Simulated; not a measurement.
# B on Fe(100): change of the work function, part 2 of 7

Aim: the work function of Fe(100) at several coverages of B (hollow site), and the dipole that each adsorbate carries.

Plane-wave DFT, PBEsol, built-in PAW (the session's first sound run).

So far: Starting point; The clean slab.

## Step 2: The clean slab (continued)

Site moment by atom:

```csv
atom,site moment (μB)
Fe1,2.97
Fe2,2.30
Fe3,2.38
Fe4,2.18
Fe5,2.86
```

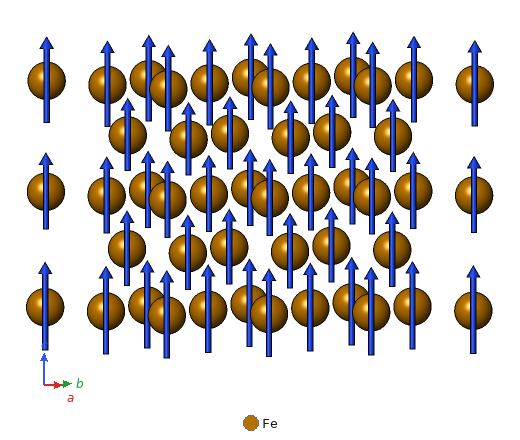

Site moment as arrows, the longest 2.97 μB. Up and down stand for the sign. Arrows give size and sign along the axis of quantisation, drawn up and down the page. 2×3×1 cells are drawn. Some periodic images of atoms are drawn too.

The relaxation took 4 steps and lowered the energy by 0.11 eV; the largest force on the free atoms ends at 0.0041 eV/Å.

The work function of the upper face is 3.99 eV.

## Step 3: Adsorbate added, k-mesh 5×5×1, coverage 0.25 ML

System of this step: Fe20B (B/Fe(100)). The cell holds 21 atoms: 20 Fe and 1 B. Its edges and angles: a = 5.740 Å, b = 5.740 Å, c = 24.207 Å, α = 90.0°, β = 90.0°, γ = 90.0°. Vacuum lies along c.

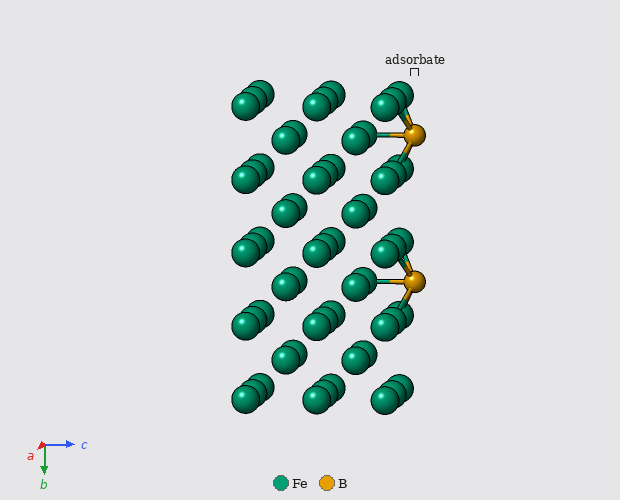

The cell of this step (iron teal, boron orange). Bonds to atoms that aren't drawn are left out. 1×2×1 cells are drawn. Some periodic images of atoms are drawn too.

The clean slab as it ended is repeated in the plane and the adsorbate is set on one face; the cell's size fixes the coverage, and the k-mesh shrinks with it to keep the sampling density about even. Adsorbate and upper layers relax, since the dipole depends on the height.

input.yaml reads:

```yaml
crystal:
  lattice:
    - [5.74, 0.0, 0.0]
    - [0.0, 5.74, 0.0]
    - [0.0, 0.0, 24.2068879758]
  atoms:
    - { symbol: Fe, position: [0.0, 0.0, 0.3717950035], spin: 2.97 }
    - { symbol: Fe, position: [0.25, 0.25, 0.4310756513], spin: 2.3 }
    - { symbol: Fe, position: [0.0, 0.0, 0.4869003495], spin: 2.38 }
    - { symbol: Fe, position: [0.25, 0.25, 0.5444765354], spin: 2.18 }
    - { symbol: Fe, position: [0.0, 0.0, 0.5976477483], spin: 2.86 }
    - { symbol: Fe, position: [0.0, 0.5, 0.3717950035], spin: 2.97 }
    - { symbol: Fe, position: [0.25, 0.75, 0.4310756513], spin: 2.3 }
    - { symbol: Fe, position: [0.0, 0.5, 0.4869003495], spin: 2.38 }
    - { symbol: Fe, position: [0.25, 0.75, 0.5444765354], spin: 2.18 }
    - { symbol: Fe, position: [0.0, 0.5, 0.5976477483], spin: 2.86 }
    - { symbol: Fe, position: [0.5, 0.0, 0.3717950035], spin: 2.97 }
    - { symbol: Fe, position: [0.75, 0.25, 0.4310756513], spin: 2.3 }
    - { symbol: Fe, position: [0.5, 0.0, 0.4869003495], spin: 2.38 }
    - { symbol: Fe, position: [0.75, 0.25, 0.5444765354], spin: 2.18 }
    - { symbol: Fe, position: [0.5, 0.0, 0.5976477483], spin: 2.86 }
    - { symbol: Fe, position: [0.5, 0.5, 0.3717950035], spin: 2.97 }
    - { symbol: Fe, position: [0.75, 0.75, 0.4310756513], spin: 2.3 }
    - { symbol: Fe, position: [0.5, 0.5, 0.4869003495], spin: 2.38 }
    - { symbol: Fe, position: [0.75, 0.75, 0.5444765354], spin: 2.18 }
    - { symbol: Fe, position: [0.5, 0.5, 0.5976477483], spin: 2.86 }
    - { symbol: B, position: [0.25, 0.25, 0.6282049965] }
magnetization:
  spin_polarized: true
kpoints:
  mp_grid: { grid: [5, 5, 1] }
hamiltonian:
  xc: pbesol
scf:
  occupations: { method: fermi_dirac, width: 0.1 }
  convergence: { dr2_threshold: 1.0e-08 }
efield:
  axis: 3
  dipole_correction: true
  ramp_position: 0.97
  ramp_width: 0.06
relax:
  f_tol: 0.02
  max_steps: 60
  constraints: [{ sites: [0, 1, 5, 6, 10, 11, 15, 16] }]
output:
  bader: true
  dos: { projected: true, e_range: [-8, 4] }
  write_potential: true
  write_density: true
  volumetric_format: npy
  elf: true
```

Started as:

```console
> dft run input.yaml --threads 4 --pin off --max-ram 12288MiB --backend cpu --events-out ev --progress --plain --runs-dir out
```

Numbers of over 12 decimals in the logs are rounded to 6 here.

What it wrote:

```text
[...]
Crystal: 21 atoms, lattice volume = 797.559 Å³
Basis set: ecut = 420 eV, 15677 PW (Γ), exchange–correlation on 80×80×324 points (8 copies of the dense FFT grid, shifted against one another)
Bands: 225, of which v1, the nominal top of the filled ones, is band 162 counted from 1 (161 counted from 0)
Symmetry: 8 space group operations
k-points: 6 of 25
[...]
Starting moments: Σ|m| = 50.76 μB on 20 of 21 sites
[...]
SCF iter   1: F=—  HF=-89119.356475 eV  |F-HF|=—  |Δ(HF+E_count)|=         —  Δρ=4.47e-2 (↑2.15e-2 ↓4.47e-2)  dr2=6.03e1  dr2_m=2.51e0  M=48.916 μB ∫|m|=49.813 μB  β_m=1.00  ethr=3.10e-3  p=-0.000 e·Å  D=-1.86e-6 V/Å  ΔV_dip=0.00 eV  dr2_dipole=3.35e0  V_vac-E_F(+/−)=7.57/7.57 eV  ⟨swp⟩=10.4  Hψ=15112  notcnv=0  defer=160
[...]
SCF iter  16: F=-89117.616554 eV  HF=-89117.616554 eV  |F-HF|=5.24e-10  |Δ(HF+E_count)|=   1.10e-8  Δρ=3.20e-7 (↑3.20e-7 ↓2.18e-7)  dr2=1.81e-9  dr2_m=1.07e-10  M=49.322 μB ∫|m|=51.875 μB  ethr=1.00e-12  p=-0.164 e·Å  D=-3.73e-2 V/Å  ΔV_dip=0.90 eV  dr2_dipole=2.02e-12  V_vac-E_F(+/−)=4.82/3.92 eV  ⟨swp⟩=15.4  Hψ=21284  notcnv=0
SCF 1 converged in 16 iterations: F = -89117.616554 eV  dr2 = 1.81e-9
[...]
relax step   1: F+E_penalty+E_count = -89117.61655360 eV  Δ(F+E_penalty+E_count) = +0.000e0 eV  max|allowed force component| = 1.234e0 eV/Å  Δτ_max = 0.0000 Å  (16 SCF iters, accepted)
[...]
SCF iter  13: F=-89117.797595 eV  HF=-89117.797595 eV  |F-HF|=2.88e-9  |Δ(HF+E_count)|=   1.76e-9  Δρ=3.80e-7 (↑9.03e-8 ↓3.80e-7)  dr2=2.98e-9  dr2_m=2.77e-10  M=49.382 μB ∫|m|=51.882 μB  ethr=1.00e-12  p=-0.151 e·Å  D=-3.43e-2 V/Å  ΔV_dip=0.83 eV  dr2_dipole=5.76e-10  V_vac-E_F(+/−)=4.75/3.92 eV  ⟨swp⟩=11.6  Hψ=15645  notcnv=0
SCF 2 converged in 13 iterations: F = -89117.797595 eV  dr2 = 2.98e-9
relax step   2: F+E_penalty+E_count = -89117.79759503 eV  Δ(F+E_penalty+E_count) = -1.810e-1 eV  max|allowed force component| = 7.322e-1 eV/Å  Δτ_max = 0.0698 Å  (13 SCF iters, accepted)
SCF iter   1: F=—  HF=-89117.847190 eV  |F-HF|=—  |Δ(HF+E_count)|=         —  Δρ=4.32e-3 (↑2.43e-3 ↓4.32e-3)  dr2=1.25e-1  dr2_m=6.10e-2  M=49.419 μB ∫|m|=51.858 μB  β_m=1.00  ethr=1.87e-4  p=-0.151 e·Å  D=-3.43e-2 V/Å  ΔV_dip=0.83 eV  dr2_dipole=9.36e-3  V_vac-E_F(+/−)=4.74/3.91 eV  ⟨swp⟩=4.6  Hψ=7453  notcnv=0  defer=268
[...]
SCF iter  12: F=-89117.910396 eV  HF=-89117.910396 eV  |F-HF|=6.33e-9  |Δ(HF+E_count)|=   3.12e-8  Δρ=3.26e-7 (↑2.11e-7 ↓3.26e-7)  dr2=1.88e-9  dr2_m=1.93e-10  M=49.414 μB ∫|m|=51.837 μB  ethr=1.94e-12  p=-0.131 e·Å  D=-2.96e-2 V/Å  ΔV_dip=0.72 eV  dr2_dipole=7.52e-12  V_vac-E_F(+/−)=4.64/3.92 eV  ⟨swp⟩=11.6  Hψ=17815  notcnv=0
SCF 3 converged in 12 iterations: F = -89117.910396 eV  dr2 = 1.88e-9
[...]
relax step   3: F+E_penalty+E_count = -89117.91039620 eV  Δ(F+E_penalty+E_count) = -1.128e-1 eV  max|allowed force component| = 7.487e-2 eV/Å  Δτ_max = 0.0861 Å  (12 SCF iters, accepted)
SCF iter   1: F=—  HF=-89117.910657 eV  |F-HF|=—  |Δ(HF+E_count)|=         —  Δρ=3.86e-4 (↑3.66e-4 ↓3.86e-4)  dr2=1.94e-3  dr2_m=7.05e-4  M=49.441 μB ∫|m|=51.872 μB  β_m=1.00  ethr=4.11e-6  p=-0.131 e·Å  D=-2.96e-2 V/Å  ΔV_dip=0.72 eV  dr2_dipole=2.53e-4  V_vac-E_F(+/−)=4.64/3.93 eV  ⟨swp⟩=2.8  Hψ=5279  notcnv=0  defer=245
[...]
SCF iter  11: F=-89117.911177 eV  HF=-89117.911177 eV  |F-HF|=4.80e-9  |Δ(HF+E_count)|=   4.18e-9  Δρ=3.38e-7 (↑2.11e-7 ↓3.38e-7)  dr2=4.81e-9  dr2_m=1.81e-10  M=49.452 μB ∫|m|=51.886 μB  ethr=1.00e-12  p=-0.131 e·Å  D=-2.97e-2 V/Å  ΔV_dip=0.72 eV  dr2_dipole=1.24e-9  V_vac-E_F(+/−)=4.64/3.92 eV  ⟨swp⟩=8.8  Hψ=16881  notcnv=0
SCF 4 converged in 11 iterations: F = -89117.911177 eV  dr2 = 4.81e-9
relax step   4: F+E_penalty+E_count = -89117.91117728 eV  Δ(F+E_penalty+E_count) = -7.811e-4 eV  max|allowed force component| = 1.837e-2 eV/Å  Δτ_max = 0.0102 Å  (11 SCF iters, accepted)
NSCF: frozen V_eff on 6 k-points
[...]
SCF converged after 11 iterations
Magnetization: 49.4518 μB (186.2259 up, 136.7741 down)
Absolute magnetization: 51.8871 μB (∫|ρ↑−ρ↓|, with the PAW one-centre terms)
[...]
Per-site moments (μB) at R_I (Å): [(2.956531, 1.025266), (2.318825, 1.014030), (2.298140, 0.992923), (1.837500, 0.828495), (2.459317, 0.840131), (2.956531, 1.025266), (2.283108, 1.006943), (2.298140, 0.992923), (2.227891, 1.000573), (2.459317, 0.840131), (2.956531, 1.025266), (2.283108, 1.006943), (2.298140, 0.992923), (2.227891, 1.000573), (2.459317, 0.840131), (2.956531, 1.025266), (2.252150, 0.999805), (2.298140, 0.992923), (2.264424, 1.015305), (2.459317, 0.840131), (-0.222564, 0.828495)]
Free energy (F): -89117.911177 eV
[...]
Internal energy: -89117.144091 eV  (E = F + TS)
E sigma→0 (E₀):  -89117.527634 eV
Entropy (-TS):   -0.767086 eV (-36.528 meV/atom)
Fermi energy:    2.439344 eV
Dipole field:    D = -0.029716 V/Å  (p = -0.130976 e·Å, saw-weighted, corrected)
Work function:   Φ+ = 4.6429 eV   Φ− = 3.9235 eV
[...]
--- Forces (eV/Å), atoms counted from 1 ---
  atom   1  Fe     0.01833894     0.01833894     0.78606592
  atom   2  Fe    -0.00000000     0.00000000    -1.01308643
  atom   3  Fe     0.00472498     0.00472498     0.00638350
  atom   4  Fe    -0.00000000     0.00000000     0.01836575
  atom   5  Fe     0.00506840     0.00506840    -0.00819331
  atom   6  Fe     0.01833894    -0.01833894     0.78606592
  atom   7  Fe     0.00000000     0.00000000    -0.70365525
  atom   8  Fe     0.00472498    -0.00472498     0.00638350
  atom   9  Fe    -0.00000000     0.00000000     0.00172120
  atom  10  Fe     0.00506840    -0.00506840    -0.00819331
  atom  11  Fe    -0.01833894     0.01833894     0.78606592
  atom  12  Fe     0.00000000     0.00000000    -0.70365525
  atom  13  Fe    -0.00472498     0.00472498     0.00638350
  atom  14  Fe     0.00000000     0.00000000     0.00172120
  atom  15  Fe    -0.00506840     0.00506840    -0.00819331
  atom  16  Fe    -0.01833894    -0.01833894     0.78606592
  atom  17  Fe    -0.00000000     0.00000000    -0.72802063
  atom  18  Fe    -0.00472498    -0.00472498     0.00638350
  atom  19  Fe    -0.00000000     0.00000000     0.00373827
  atom  20  Fe    -0.00506840    -0.00506840    -0.00819331
  atom  21  B      0.00000000     0.00000000    -0.01410133
  max |Σ_I F_I| component: 5.20e-5 eV/Å
--- Band table (eV; the first three rows and the last of 12) ---
  k-point 0 ↑: bands = [... 158 lower, 1.2458, 1.2670, 1.2670, 1.2848, 1.3070, 1.3382, 1.3382, 1.3757, ... 59 higher]
  k-point 1 ↑: bands = [... 158 lower, 1.2224, 1.2322, 1.2528, 1.2654, 1.2954, 1.3211, 1.3331, 1.3779, ... 59 higher]
  k-point 2 ↑: bands = [... 158 lower, 1.1688, 1.1884, 1.1955, 1.2196, 1.2269, 1.2755, 1.2866, 1.3587, ... 59 higher]
  k-point 5 ↓: bands = [... 158 lower, 3.7007, 3.7267, 3.7297, 3.8037, 3.8280, 3.8635, 3.8837, 3.8905, ... 59 higher]
--- Relaxed structure (4 steps of the walk, 4 accepted, 0 SCFs on fresh bases) ---
  F+E_penalty+E_count = -89117.91117728 eV   max|allowed force component| = 1.837e-2 eV/Å
  atoms:
    - { symbol: Fe, position: [0.0, 0.0, 0.371795] }
    - { symbol: Fe, position: [0.25, 0.25, 0.431076] }
    - { symbol: Fe, position: [-0.00255482, -0.00255482, 0.487111] }
    - { symbol: Fe, position: [0.25, 0.25, 0.539218] }
    - { symbol: Fe, position: [0.00816275, 0.00816275, 0.599784] }
    - { symbol: Fe, position: [0.0, 0.5, 0.371795] }
    - { symbol: Fe, position: [0.25, 0.750000, 0.431076] }
    - { symbol: Fe, position: [-0.00255482, 0.502555, 0.487111] }
    - { symbol: Fe, position: [0.25, 0.750000, 0.544966] }
    - { symbol: Fe, position: [0.00816275, 0.491837, 0.599784] }
    - { symbol: Fe, position: [0.5, 0.0, 0.371795] }
    - { symbol: Fe, position: [0.750000, 0.25, 0.431076] }
    - { symbol: Fe, position: [0.502555, -0.00255482, 0.487111] }
    - { symbol: Fe, position: [0.750000, 0.25, 0.544966] }
    - { symbol: Fe, position: [0.491837, 0.00816275, 0.599784] }
    - { symbol: Fe, position: [0.5, 0.5, 0.371795] }
    - { symbol: Fe, position: [0.750000, 0.750000, 0.431076] }
    - { symbol: Fe, position: [0.502555, 0.502555, 0.487111] }
    - { symbol: Fe, position: [0.750000, 0.750000, 0.545876] }
    - { symbol: Fe, position: [0.491837, 0.491837, 0.599784] }
    - { symbol: B, position: [0.25, 0.25, 0.622190] }
--- Bader charges: 21 sites ---
  site symbol  charge [e]  shift [e]    m [muB]
     0     Fe      0.0617     0.0001     3.1102
     1     Fe     -0.0555     0.0000     2.2794
     2     Fe      0.0153     0.0001     2.2778
     3     Fe      0.0359     0.0021     1.8753
     4     Fe      0.1764     0.0022     2.6925
     5     Fe      0.0617     0.0001     3.1102
     6     Fe     -0.0716     0.0000     2.2460
     7     Fe      0.0153     0.0001     2.2778
     8     Fe     -0.0463     0.0000     2.1971
     9     Fe      0.1764     0.0022     2.6925
    10     Fe      0.0617     0.0001     3.1102
    11     Fe     -0.0717     0.0000     2.2460
    12     Fe      0.0154     0.0001     2.2778
    13     Fe     -0.0463     0.0000     2.1971
    14     Fe      0.1764     0.0022     2.6925
    15     Fe      0.0617     0.0001     3.1102
    16     Fe     -0.0795     0.0000     2.2144
    17     Fe      0.0154     0.0001     2.2778
    18     Fe     -0.1175     0.0003     2.2295
    19     Fe      0.1764     0.0022     2.6925
    20      B     -0.5613     0.0109    -0.3551
  estimated error of the sums over rays = 8.3e-4 e
```

Wall time 9 min (4 threads of Arm Neoverse V2, shared host); peak memory 4.6 GiB.

Step by step:

```csv
step,energy less that of the first step (eV),largest force component (eV/Å)
1,0.0000,1.2340
2,-0.1810,0.7322
3,-0.2938,0.0749
4,-0.2946,0.0184
```

Forces are held to the 8 operations that the run works with; a distortion that breaks them can't arise in this run.

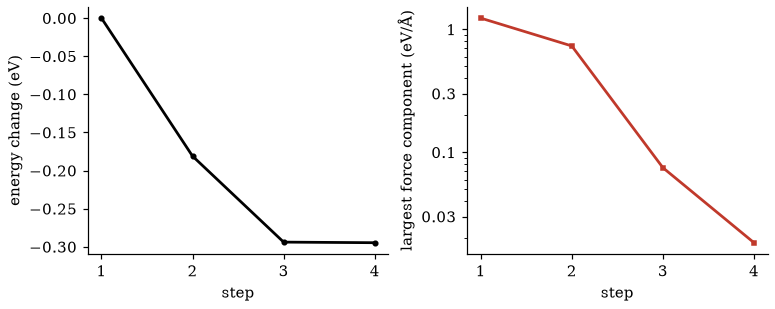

Energy and largest force along the relaxation.

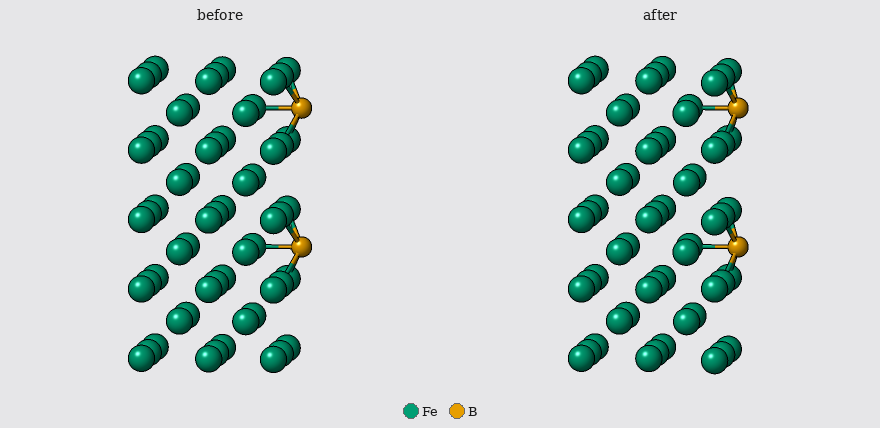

The structure before and after the relaxation, drawn at the same scale. Bonds to atoms that aren't drawn are left out.

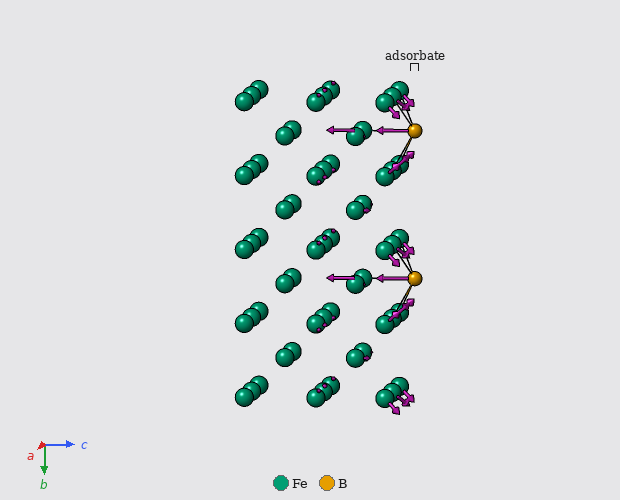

Displacements in the relaxation, exaggerated; the longest in the cell stands for 0.15 Å. Bonds to atoms that aren't drawn are left out. 1×2×1 cells are drawn. Some periodic images of atoms are drawn too.

The atoms that moved most (Å):

```csv
atom,dx,dy,dz,length
B21,0.000,0.000,-0.146,0.146
Fe4,0.000,0.000,-0.127,0.127
Fe20,-0.047,-0.047,0.052,0.084
Fe10,0.047,-0.047,0.052,0.084
Fe15,-0.047,0.047,0.052,0.084
Fe5,0.047,0.047,0.052,0.084
Fe19,0.000,0.000,0.034,0.034
Fe18,0.015,0.015,0.005,0.021
```

The relaxed structure:

```cif
data_structure
_symmetry_space_group_name_H-M 'P 1'
_symmetry_Int_Tables_number 1
_cell_length_a 5.7400
_cell_length_b 5.7400
_cell_length_c 24.2069
_cell_angle_alpha 90.000
_cell_angle_beta 90.000
_cell_angle_gamma 90.000
_cell_volume 797.56
loop_
_atom_site_label
_atom_site_type_symbol
_atom_site_fract_x
_atom_site_fract_y
_atom_site_fract_z
_atom_site_occupancy
Fe1 Fe 0.00000 0.00000 0.37180 1
Fe2 Fe 0.25000 0.25000 0.43108 1
Fe3 Fe 0.99745 0.99745 0.48711 1
Fe4 Fe 0.25000 0.25000 0.53922 1
Fe5 Fe 0.00816 0.00816 0.59978 1
Fe6 Fe 0.00000 0.50000 0.37180 1
Fe7 Fe 0.25000 0.75000 0.43108 1
Fe8 Fe 0.99745 0.50255 0.48711 1
Fe9 Fe 0.25000 0.75000 0.54497 1
Fe10 Fe 0.00816 0.49184 0.59978 1
Fe11 Fe 0.50000 0.00000 0.37180 1
Fe12 Fe 0.75000 0.25000 0.43108 1
Fe13 Fe 0.50255 0.99745 0.48711 1
Fe14 Fe 0.75000 0.25000 0.54497 1
Fe15 Fe 0.49184 0.00816 0.59978 1
Fe16 Fe 0.50000 0.50000 0.37180 1
Fe17 Fe 0.75000 0.75000 0.43108 1
Fe18 Fe 0.50255 0.50255 0.48711 1
Fe19 Fe 0.75000 0.75000 0.54588 1
Fe20 Fe 0.49184 0.49184 0.59978 1
B21 B 0.25000 0.25000 0.62219 1
```

Numbers from this step:

* energy at zero smearing: -89117.5276 eV
* total moment: 49.45 μB
* work function, upper face: 4.643 eV
* work function, lower face: 3.924 eV
* dipole along the normal: -0.1310 e·Å
* step between the vacuum levels: 0.7193 eV

Running mean over 1.435 Å of the planar mean; the ramp of the sawtooth is left out. Table of electron's electrostatic potential energy less the Fermi level by z:

```csv
z (Å),electron's electrostatic potential energy less the Fermi level (eV)
3,3.92
4,3.92
5,3.92
6,3.89
7,3.51
8,-0.799
9,-8.97
10,-9.58
11,-10.3
12,-10.1
13,-9.96
14,-10.5
15,-7.13
16,2.58
17,4.50
18,4.63
19,4.64
20,4.64
21,4.64
```

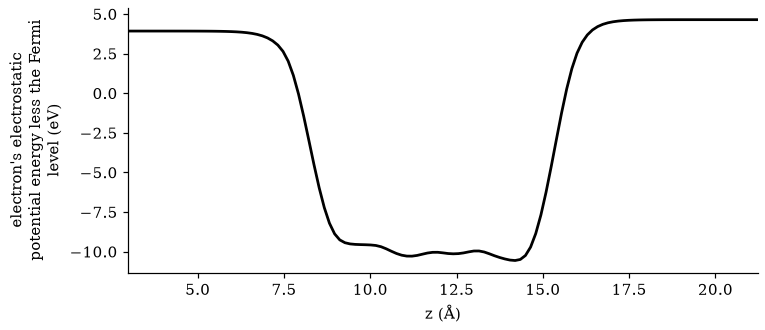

Electron's electrostatic potential energy less the Fermi level, plotted against z.

The density of states has structure finer than the step of the table below, so its rows give means over 0.5 eV, whole bins alone (the curve runs from -8 to 1.98 eV). Peaks (eV: height): total -3.25: 62.5, -1.68: 77.5, -1.26: 78.7, -1.17: 75.2, -1.02: 92.1, 0.15: 71.5, 0.69: 69.4; up -3.25: 44.6, -2.83: 36.1, -1.68: 62.6, -1.26: 51.2, -1.17: 53.7, -1.08: 52.6, -1.02: 62.6; down 0.15: 68.0, 0.69: 55.7, 1.02: 53.3, 1.29: 41.7, 1.41: 41.9, 1.71: 58.9, 1.86: 45.7.

Table of density of states by energy, zero at the Fermi level; means over each step; values in states/eV a cell:

```csv
energy (eV),total,up,down
-7.5,0.537,0.528,0.00855
-7.0,2.30,1.19,1.11
-6.5,1.70,0.926,0.771
-6.0,2.53,1.43,1.10
-5.5,4.07,2.89,1.18
-5.0,7.76,5.87,1.89
-4.5,16.2,13.7,2.50
-4.0,18.4,14.7,3.76
-3.5,30.1,22.9,7.17
-3.0,33.0,25.2,7.84
-2.5,34.2,23.7,10.4
-2.0,33.5,19.2,14.3
-1.5,47.0,24.7,22.3
-1.0,57.1,36.1,21.0
-0.5,27.6,14.4,13.2
0.0,24.9,8.68,16.2
0.5,22.2,4.63,17.6
1.0,25.3,2.45,22.9
1.5,36.0,4.36,31.7
```

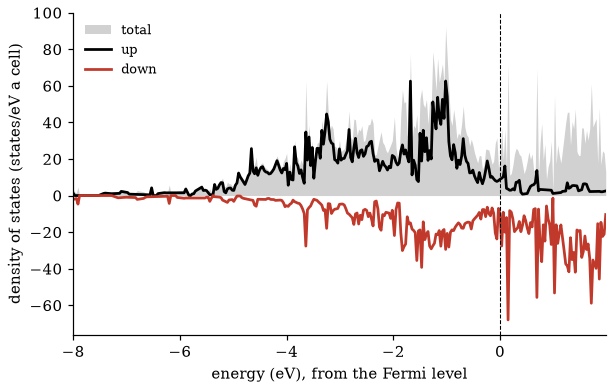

Density of states, plotted against energy. Down spins are drawn negative.

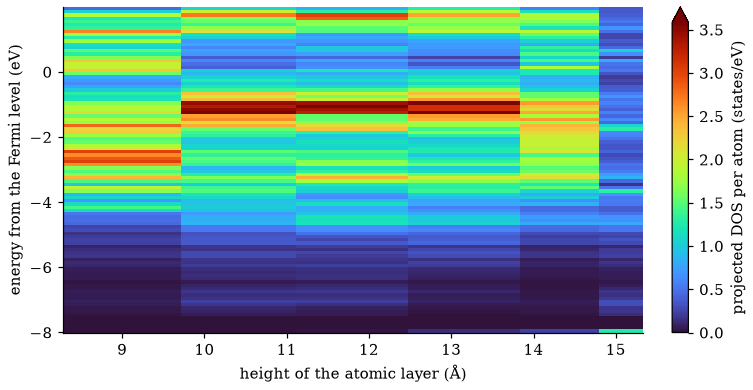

Projected DOS per atom over height of the atomic layer and energy from the Fermi level. Layers: Fe4 Fe4 Fe4 Fe4 Fe4 B from below.

(Continued in part 3 of 7.)

[Logs are printed without paths, hosts, clocks, repeated set-up lines and the standing remarks that a program may print on its own settings, such as how far it seeks lower states.]

[Hosts, paths, dates, database ids (printed as entryN), source tags and the programs' standing remarks are cut or masked in the printed files.]

[Maps of the electrostatic potential energy from the program leave out the sawtooth potential of an applied field or a dipole correction, so their vacuum need not be flat; planar profiles and work functions include it.]
